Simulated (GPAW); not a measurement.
# Quasiparticle gap of CdBr2 (2H monolayer) in GPAW

Wanted: ground state, empty states, screening and self-energy for CdBr2 (2H monolayer).

Calculated with GPAW 26.7.0; LDA and many-body steps on it, plane waves.

**1. The structure**

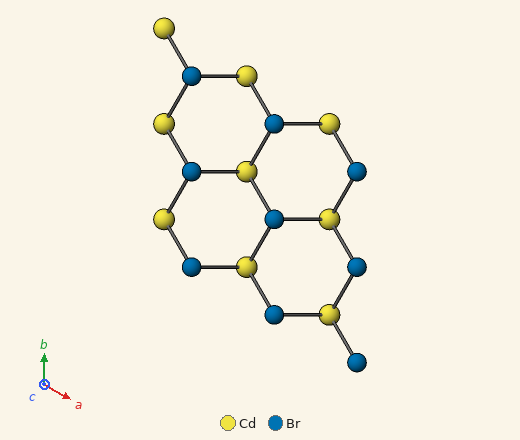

Start, viewed from above; cadmium yellow, bromine blue. 3×3×1 cells are drawn.

The cell holds 3 atoms: 1 Cd and 2 Br. Cell: a = 3.432 Å, b = 3.432 Å, c = 14.400 Å, α = 90.0°, β = 90.0°, γ = 120.0°. Vacuum lies along c.

The start is a generated structure, not a measured one.

**2. Relaxation**

This step: GPAW 26.7.0; DFT, LDA, plane waves, PAW.

A relaxation at this level of theory: leftover forces would pass straight into the levels.

Input file run.py:

```python
import json
import numpy as np
from gpaw.mpi import world
from ase import Atoms
from ase.constraints import FixSymmetry
from ase.filters import FrechetCellFilter
from ase.optimize import BFGS
from gpaw import GPAW, PW, FermiDirac

atoms = Atoms(['Cd', 'Br', 'Br'],
    cell=[[3.4321737300, 0.0000000000, 0.0000000000],
      [-1.7160868650, 2.9723496404, 0.0000000000],
      [0.0000000000, 0.0000000000, 14.4000000000]],
    scaled_positions=[[0.3333333333, 0.6666666667, 0.5000000000],
      [0.6666666667, 0.3333333333, 0.6163575959],
      [0.6666666667, 0.3333333333, 0.3836424041]],
    pbc=(True, True, False))
atoms.set_constraint(FixSymmetry(atoms))
atoms.calc = GPAW(mode=PW(550),
    xc='LDA',
    kpts={'size': (9, 9, 1), 'gamma': True},
    occupations=FermiDirac(0.02),
    convergence={'density': 1e-5},
    txt='relax.txt')
steps = []
opt = BFGS(FrechetCellFilter(atoms, mask=[1, 1, 0, 0, 0, 1]), logfile='bfgs.log')
opt.attach(lambda: steps.append([atoms.get_potential_energy(), atoms.cell[:], atoms.positions.copy(), atoms.get_forces()]))
converged = opt.run(fmax=0.03, steps=50)
res = {'converged': bool(converged), 'steps': steps, 'cell': atoms.cell[:], 'frac': atoms.get_scaled_positions()}

if world.rank == 0:
    with open('result.json', 'w') as f:
        json.dump(res, f, default=lambda x: x.tolist())
```

On the command line:

```console
> mpirun -n 8 gpaw python run.py
```

Numbers of over 12 decimals in the logs are rounded to 6 here.

Log:

```text
Step     Time          Energy          fmax
BFGS:    0        -7.337732        2.430061
BFGS:    1        -7.548255        1.946667
BFGS:    2        -7.913777        0.614062
[...]
BFGS:    8        -7.995241        0.030541
BFGS:    9        -7.995269        0.002214
```

It took 38 s on 8 MPI ranks of Arm Neoverse V1, shared host; peak memory 1.8 GiB; 5 min of CPU time.

Relaxation path:

```tsv
step	energy less that of the first step (eV)	largest force (eV/Å)
1	0.0000	1.5521
2	-0.2105	1.0750
3	-0.5760	0.1274
4	-0.6058	0.3490
5	-0.6168	0.4157
6	-0.6304	0.4125
7	-0.6470	0.2899
8	-0.6558	0.1015
9	-0.6575	0.0072
10	-0.6575	0.0022
```

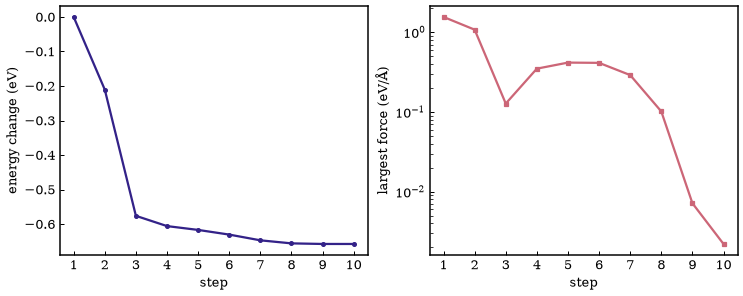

Energy and largest force along the relaxation.

The atoms that moved most (Å):

```tsv
atom	dx	dy	dz	length
Br2	0.000	0.000	0.030	0.030
Br3	0.000	0.000	-0.030	0.030
```

Final coordinates:

```cif
data_structure
_symmetry_space_group_name_H-M 'P 1'
_symmetry_Int_Tables_number 1
_cell_length_a 3.7614
_cell_length_b 3.7614
_cell_length_c 14.4000
_cell_angle_alpha 90.000
_cell_angle_beta 90.000
_cell_angle_gamma 120.000
_cell_volume 176.44
loop_
_atom_site_label
_atom_site_type_symbol
_atom_site_fract_x
_atom_site_fract_y
_atom_site_fract_z
_atom_site_occupancy
Cd1 Cd 0.33333 0.66667 0.50000 1
Br2 Br 0.66667 0.33333 0.61842 1
Br3 Br 0.66667 0.33333 0.38158 1
```

**3. Ground state**

The ground-state density comes first.

Input file run.py:

```python
import json
import numpy as np
from gpaw.mpi import world
from ase import Atoms
from gpaw import GPAW, PW, FermiDirac

atoms = Atoms(['Cd', 'Br', 'Br'],
    cell=[[3.7614195474, 0.0000000000, 0.0000000000],
      [-1.8807097737, 3.2574848824, 0.0000000000],
      [0.0000000000, 0.0000000000, 14.4000000000]],
    scaled_positions=[[0.3333333333, 0.6666666667, 0.5000000000],
      [0.6666666667, 0.3333333333, 0.6184189095],
      [0.6666666667, 0.3333333333, 0.3815810905]],
    pbc=(True, True, False))
calc = GPAW(mode=PW(450),
    xc='LDA',
    kpts={'size': (9, 9, 1), 'gamma': True},
    occupations=FermiDirac(0.001),
    nbands=-7,
    convergence={'density': 1e-6, 'bands': -3},
    maxiter=100,
    txt='gs.txt')
atoms.calc = calc
res = {'energy': atoms.get_potential_energy()}
kpts = calc.get_ibz_k_points()
res['kpts'] = kpts
res['eigenvalues'] = [calc.get_eigenvalues(kpt=k) for k in range(len(kpts))]
res['n_electrons'] = calc.get_number_of_electrons()
calc.write('gs.gpw')

if world.rank == 0:
    with open('result.json', 'w') as f:
        json.dump(res, f, default=lambda x: x.tolist())
```

On the command line:

```console
> mpirun -n 8 gpaw python run.py
```

Log:

```text
__  _  _
 | _ |_)|_||  |
 |__||  | ||/\| - 26.7.0

Input parameters:
  mode=PW(ecut=450.000000),
  convergence={'density': 1e-06, 'bands': -3},
  kpts=MonkhorstPack(size=(9, 9, 1), gamma=True),
  maxiter=100,
  nbands=-7,
  occupations=Occupations(name='fermi-dirac', width=0.001, fixmagmom=False),
  xc=XC(name='LDA')
  [... matrices ...]
Diagonalizing LCAO Hamiltonian
Converting LCAO to pw mode

           Br

        Cd

           Br

Atoms  # Å, Bohr magnetons
|   | symbol |         x |        y |        z |    initial magnetic moments |
| 0 |     Cd | -0.000000 | 2.171657 | 7.200000 | ( 0.0000,  0.0000,  0.0000) |
| 1 |     Br |  1.880710 | 1.085828 | 8.905232 | ( 0.0000,  0.0000,  0.0000) |
| 2 |     Br |  1.880710 | 1.085828 | 5.494768 | ( 0.0000,  0.0000,  0.0000) |

Unit cell  # Å
| periodic |         x |        y |         z |   lengths |     angles |
|      yes |  3.761420 | 0.000000 |  0.000000 |  3.761420 |  90.000000 |
|      yes | -1.880710 | 3.257485 |  0.000000 |  3.761420 |  90.000000 |
|       no |  0.000000 | 0.000000 | 14.400000 | 14.400000 | 120.000000 |

Number of symmetries: 12
Symmetry operations  # r_c * U_cc + t_c -> r_c
|    | kind |            matrix            |
|  0 |  σ   |  1, 1, 0,  0,-1, 0,  0, 0, 1 |
|  1 |  C2  |  1, 1, 0,  0,-1, 0,  0, 0,-1 |
|  2 |  E   |  1, 0, 0,  0, 1, 0,  0, 0, 1 |
|  3 |  σ   |  1, 0, 0,  0, 1, 0,  0, 0,-1 |
|  4 |  C3  |  0, 1, 0, -1,-1, 0,  0, 0, 1 |
|  5 |  S3  |  0, 1, 0, -1,-1, 0,  0, 0,-1 |
|  6 |  σ   |  0,-1, 0, -1, 0, 0,  0, 0, 1 |
|  7 |  C2  |  0,-1, 0, -1, 0, 0,  0, 0,-1 |
|  8 |  σ   | -1, 0, 0,  1, 1, 0,  0, 0, 1 |
|  9 |  C2  | -1, 0, 0,  1, 1, 0,  0, 0,-1 |
| 10 |  C3  | -1,-1, 0,  1, 0, 0,  0, 0, 1 |
| 11 |  S3  | -1,-1, 0,  1, 0, 0,  0, 0,-1 |

BZ-sampling:
  Number of BZ points: 81
  Number of IBZ points: 12

  Monkhorst-Pack size: [9, 9, 1]
  Monkhorst-Pack shift: [0, 0, 0]

K-points  # in reciprocal-cell coordinates
|     |                                coordinates |     weight |
|   0 | (  0.00000000,   0.00000000,   0.00000000) | 0.01234568 |
|   1 | (  0.11111111,   0.00000000,   0.00000000) | 0.07407407 |
|   2 | (  0.22222222,  -0.11111111,   0.00000000) | 0.07407407 |
|   3 | (  0.22222222,   0.00000000,   0.00000000) | 0.07407407 |
|   4 | (  0.33333333,  -0.11111111,   0.00000000) | 0.14814815 |
|   5 | (  0.33333333,   0.00000000,   0.00000000) | 0.07407407 |
|   6 | (  0.33333333,   0.33333333,   0.00000000) | 0.02469136 |
|   7 | (  0.44444444,  -0.22222222,   0.00000000) | 0.07407407 |
|   8 | (  0.44444444,  -0.11111111,   0.00000000) | 0.14814815 |
|   9 | (  0.44444444,   0.00000000,   0.00000000) | 0.07407407 |
| ... |                                            |            |
|  11 | (  0.44444444,   0.44444444,   0.00000000) | 0.07407407 |

Plane wave coefficients: 3853
Cutoff: 450.000000 eV

Spin-components: 1 (collinear spins)
Bands:           20
Projectors:      16
Spin-degeneracy: 2
Datatype:        complex128

  Storage: CPU
  Wave functions: 14_795_520 bytes (1_849_440 per core)
  Projectors: 17_014_848 bytes (2_126_856 per core)
  [... matrices ...]
Parallelization:
  kpt:    4
  domain: 2
  band:   1

Density:
  Valence electrons: 26.0
  Components: 1
  Grid points: [20 20 72]
  Charge: 0.0  # |e|

Potential:
  Grid points: [20 20 72]

species:
  Cd:
    name:    Cadmium
    Z:       48.0
    valence: 12
    core:    36
    charge:  0.0  # [|e|]
    compensation charges:
      type: gauss
      rc: 0.38  # [Å]
      lmax: 2
    cutoffs:
      filter: 2.12  # [Å]
      core: 2.62  # [Å]
    projectors
    | kind |    occ | energy [eV] | rcut [Å] |
    |   5s |  2.000 |      -5.950 |    1.191 |
    |   5p |  0.000 |      -1.328 |    1.228 |
    |   4d | 10.000 |     -11.904 |    1.164 |
    |    s |        |      21.261 |    1.191 |
    |    p |        |      25.883 |    1.228 |
    |    d |        |      15.307 |    1.164 |

    Using partial waves for Cd as LCAO basis

  Br:
    name:    Bromine
    Z:       35.0
    valence: 7
    core:    28
    charge:  0.0  # [|e|]
    compensation charges:
      type: gauss
      rc: 0.35  # [Å]
      lmax: 2
    cutoffs:
      filter: 1.98  # [Å]
      core: 2.38  # [Å]
    projectors
    | kind |    occ | energy [eV] | rcut [Å] |
    |   4s |  2.000 |     -20.306 |    1.111 |
    |   4p |  5.000 |      -8.003 |    1.111 |
    |    s |        |       6.906 |    1.111 |
    |    p |        |      19.208 |    1.111 |
    |    d |        |       0.000 |    1.111 |

    Using partial waves for Br as LCAO basis

Reference energy: -293661.055429  # eV

eigensolver:
  PPCG
  Converge bands: -3
  niter=2

density mixing:
  MSR1-Mixer
  Pratt-step length: 0.05
  Maximum mixing coefficient: 0.75
  Old densities: 10
  SVD Regularization: 0.005
  Good broyden scale: 1.0
  Trust region scale: 1.0
  Backstep threshold: 4.0
  History deletion threshold: 6.0
  Fourier metric: weight=20.0, sigma=0.015

occupation numbers:
  Fermi-Dirac:
    width: 0.0010  # eV

poisson solver:
  ecut: 3600.000000  # eV

xc functional:
  name: None

Initialization done in: 0.968 s

convergence criteria:
- Maximum integral of absolute [dens]ity change: 1e-06 electrons / valence electron
- Maximum [total energy] change in last 3 cyles: 0.0005 eV / valence electron
- Maximum integral of absolute [eigenst]ate change: 4e-08 eV^2 / valence electron
maximum number of iterations: 100

SCF iterations
|iter     |     time |      energy | eigst |  dens |
|iter:   1|  |   -8.473218 | +0.68 |       |
|iter:   2|  |   -8.348698 | -0.23 | -1.28 |
|iter:   3|  |   -7.966121 | -1.00 | -1.33 |
|iter:   4|  |   -7.956787 | -2.60 | -1.82 |
|iter:   5|  |   -7.955472c| -3.28 | -2.32 |
|iter:   6|  |   -7.955440c| -4.73 | -2.92 |
|iter:   7|  |   -7.955439c| -5.71 | -3.63 |
|iter:   8|  |   -7.955439c| -6.74 | -4.03 |
|iter:   9|  |   -7.955439c| -7.43c| -4.65 |
|iter:  10|  |   -7.955439c| -7.86c| -5.50 |
|iter:  11|  |   -7.955439c| -8.35c| -6.27c|

Converged in 11 steps
SCF loop duration: 2.356 s (0.214 s/step)
Energy contributions relative to reference atoms: (reference = -293661.055429)
  [... matrices ...]
Energy contributions:
  Kinetic:          23.340744
  Coulomb:         -20.526338
  Zero:             -0.012810
  External:          0.000000
  Xc:              -10.757034
  Entropy:          -0.000000
  Spinorbit:         0.000000
  ----------------------------
  Free energy:      -7.955439
  Extrapolated:     -7.955439

dipole moment: (1.168587, -0.674701, -0.000056)  # |e|*Ang

Fermi level: -1.291
Eigenvalues  # (at kpt = [0.000, 0.000, 0.000])
| band index |      eig [eV] | occ [0-2] |
|          0 |       -17.055 |     2.000 |
|        ... |               |           |
|          5 |        -9.892 |     2.000 |
|          6 |        -9.892 |     2.000 |
|          7 |        -6.836 |     2.000 |
|          8 |        -4.084 |     2.000 |
|          9 |        -3.132 |     2.000 |
|         10 |        -3.132 |     2.000 |
|         11 |        -2.868 |     2.000 |
|         12 |        -2.868 |     2.000 |
|         13 |        -0.301 |     0.000 |
|         14 |         2.725 |     0.000 |
|         15 |         3.768 |     0.000 |
|         16 |         4.610 |     0.000 |
|         17 |         5.603 |     0.000 |
|         18 |         5.603 |     0.000 |
|         19 |         5.886 |     0.000 |

Gap: 2.567 eV
Transition (v -> c):
  (s=0, k=0, n=12, [0.00, 0.00, 0.00]) -> (s=0, k=0, n=13, [0.00, 0.00, 0.00])
No difference between direct/indirect transitions
vacuum-level: 4.290  # V
# Writing to gs.gpw (mode='')
  [... matrices ...]
```

It took 5.4 s on 8 MPI ranks; peak memory 1.3 GiB; 40 s of CPU time.

This step gave:

| Quantity | Value |
| --- | --- |
| total energy | -7.955 eV |
| gap | 2.567 eV |
| k of the valence top | 0, 0, 0 |
| k of the conduction bottom | 0, 0, 0 |
| least direct gap | 2.567 eV |

The gap is direct, at Γ.

**4. Empty states on the mesh, 9×9×1 mesh, 296 bands**

The sums over transitions need many empty states on a uniform mesh; this step solves for them.

Input file run.py:

```python
import json
import numpy as np
from gpaw.mpi import world
from gpaw import GPAW

calc = GPAW('gs.gpw').fixed_density(kpts={'size': (9, 9, 1), 'gamma': True},
    parallel={'domain': 1, 'band': 1},
    txt='nscf.txt')
calc.diagonalize_full_hamiltonian(nbands=296)
calc.write('full.gpw', mode='all')
res = {}
kpts = calc.get_ibz_k_points()
res['kpts'] = kpts
res['eigenvalues'] = [calc.get_eigenvalues(kpt=k) for k in range(len(kpts))]
res['n_electrons'] = calc.get_number_of_electrons()

if world.rank == 0:
    with open('result.json', 'w') as f:
        json.dump(res, f, default=lambda x: x.tolist())
```

On the command line:

```console
> mpirun -n 8 gpaw python run.py
```

Log:

```text
Diagonalizing LCAO Hamiltonian
Converting LCAO to pw mode
convergence criteria:
- Maximum integral of absolute [eigenst]ate change: 4e-08 eV^2 / valence electron
maximum number of iterations: 100

SCF iterations
|iter     |     time |      energy | eigst |  dens |
|iter:   1|  |             | +0.62 |       |
|iter:   2|  |             | -0.28 |       |
|iter:   3|  |             | -0.75 |       |
[...]
|iter:  10|  |             | -6.31 |       |
|iter:  11|  |             | -6.81 |       |
|iter:  12|  |             | -7.49c|       |
SCF steps: 12
  __  _  _
 | _ |_)|_||  |
 |__||  | ||/\| - 26.7.0

Input parameters:
  mode=PW(ecut=450.000000),
  convergence={'density': 1e-06, 'bands': -3},
  gpts=array([20, 20, 72]),
  kpts=MonkhorstPack(size=(9, 9, 1), gamma=True),
  maxiter=100,
  nbands=20,
  occupations=Occupations(name='fermi-dirac', width=0.001, fixmagmom=False),
  parallel={'domain': 1, 'band': 1},
  xc=XC(name='LDA')
Matrix size: 3853x3853
# Writing to full.gpw (mode='all')
  [... matrices ...]

timing:  # [seconds]
  Total: 111.263  # ━━━━━━━━━━━━━━━━━━━━━━━━━━━━━━━━━━━━━━━━━━━━━━━━━━━━━━━━━
```

The job ended after 2 min (8 MPI ranks; peak memory 8.8 GiB).

Numbers from this step:

| Property | Result |
| --- | --- |
| gap | 2.567 eV |
| k of the valence top | 0, 0, 0 |
| k of the conduction bottom | 0, 0, 0 |
| least direct gap | 2.567 eV |
| k points computed | 12 |
| lowest point of the top converged band, above the valence top | 78.1621 eV |

On this mesh the gap is 2.567 eV.

[end of part 1 of 2]

[Paths, hosts, dates, memory and timing lines, banners, echoed tables and standing remarks are left out of the program output.]

[Logs are printed without paths, hosts, clocks, repeated set-up lines and the standing remarks that a program may print on its own settings, such as how far it seeks lower states.]

[Runs of the session that timed out or met a known fault of the program may be left out.]

[Hosts, paths, dates, database ids (printed as entryN), source tags and the programs' standing remarks are cut or masked in the printed files.]
